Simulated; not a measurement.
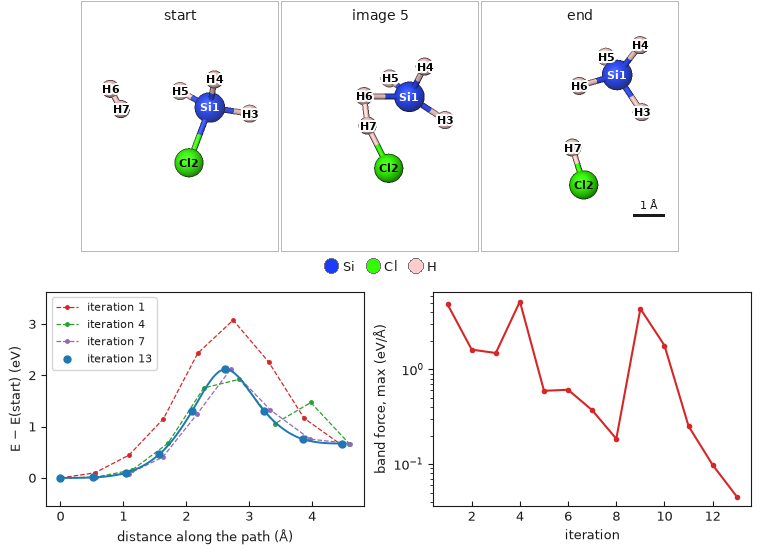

NEB run on SiH₅Cl, made up at the start of SiH3Cl and H2. Images are numbered from 0 (start) to 8 (end). The plot follows the band through its iterations. A ball-and-stick model, seen at a tilt.

These are results of RKS revPBE-D4/def2-SVP, not measurements. Settings: 7 movable images; climbing image; force threshold 0.05 eV/Å; iteration limit 60; starting path through a guess of the saddle point.

Q: Did the band converge, and can the barrier be trusted?

A: The run is converged, with reservations. The band converged in 13 iterations. The largest component of the band force went from 4.9 to 0.045 eV/Å. The climbing image converged on the top of the path. Its vibrational analysis gives 2 imaginary modes over 30i cm⁻¹, so it isn't confirmed as a transition state. The first iteration put the highest image at 3.08 eV. The highest point, image 5, lies 2.12 eV above the start and 1.45 eV above the end; the end is at +0.67 eV relative to the start.

Limits of the set-up: the start holds two separate molecules, 3.0 Å apart at their closest, whose relative position is a soft coordinate.

Wall-clock times: revPBE-D4/def2-SVP vibrational analysis, 21 s; revPBE-D4/def2-SVP path search (7 atoms), 1.8 min. They ran on one thread of Arm Neoverse V1. Each time covers all that its run computed. The hosts were shared with other jobs. The program was a development build.
